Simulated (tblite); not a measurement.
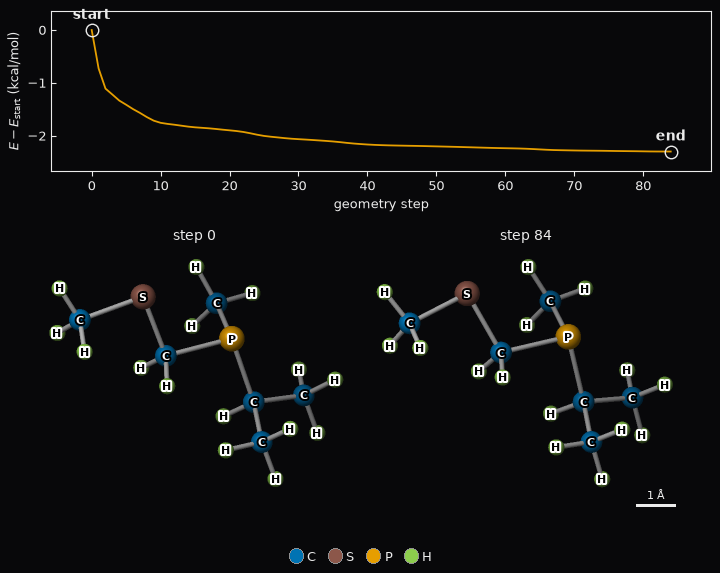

First and last geometry of a relaxation of C6H15PS, with the history of the run. The picture is a ball-and-stick view, seen from a free direction.

Level of theory: tblite 0.8.0, GFN2-xTB geometry optimisation, gas phase. 

**Read the history and describe the run.**

It converged. An H atom moves most after the best rigid fit: 0.33 Å. By element the largest moves are H 0.33 Å, S 0.30 Å, P 0.15 Å, C 0.15 Å. Among the contacts that change: C–P 1.841 → 1.866 Å, C–S 1.806 → 1.823 Å, C–H 1.104 → 1.089 Å, C–P 1.876 → 1.883 Å. Bond angles that change, for instance: S–C–P 102.9° → 110.1°, S–C–H 112.2° → 108.6°, C–P–C 99.8° → 96.9°. Over 84 geometry steps the energy falls by 2.30 kcal/mol.

Time and hardware: the GFN2-xTB geometry optimisation behind this (23 atoms in its input) took 0.73 s on one thread of Arm Neoverse V1, with a peak memory of 0.18 GiB. The host was shared with other jobs, which can slow a run.
